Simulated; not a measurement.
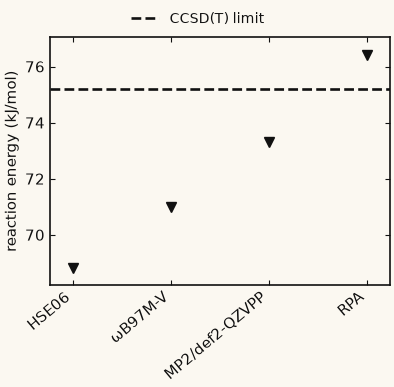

Electronic reaction energy of AlSi₃H₉O ([AlH2][SiH]([SiH3])O[SiH3]) + CH₃Cl (CCl) → CH₈AlClSi₂ ([AlH2][SiH]([SiH3])CCl) + SiH₄O (O[SiH3]) (SMILES in brackets) at several levels (functionals in def2-TZVPP unless a basis is named), isolated molecules at PBE0-D4 triple-zeta geometries, minima by their frequencies, no zero-point or thermal terms. The line is frozen-core CCSD(T) at the basis limit (MP2 extrapolated from triple and quadruple zeta, plus CCSD(T) less MP2 in a smaller set). RPA holds a correlation term that converges slowly with the basis, so part of the distance to the limit is basis error. No dispersion term is added to HSE06. The distance of MP2/def2-QZVPP to the limit includes basis error.

What range do the values span, the line included?

From 68.8 kJ/mol (HSE06) to 76.4 kJ/mol (RPA).

Give the values.

| level | kJ/mol | less CCSD(T) limit |
| --- | --- | --- |
| HSE06 | 68.8 | −6.4 |
| ωB97M-V | 71.0 | −4.2 |
| MP2/def2-QZVPP | 73.3 | −1.9 |
| RPA | 76.4 | 1.2 |
| CCSD(T) limit | 75.2 | 0.0 |

Known limits of this run: one conformer of each flexible molecule.
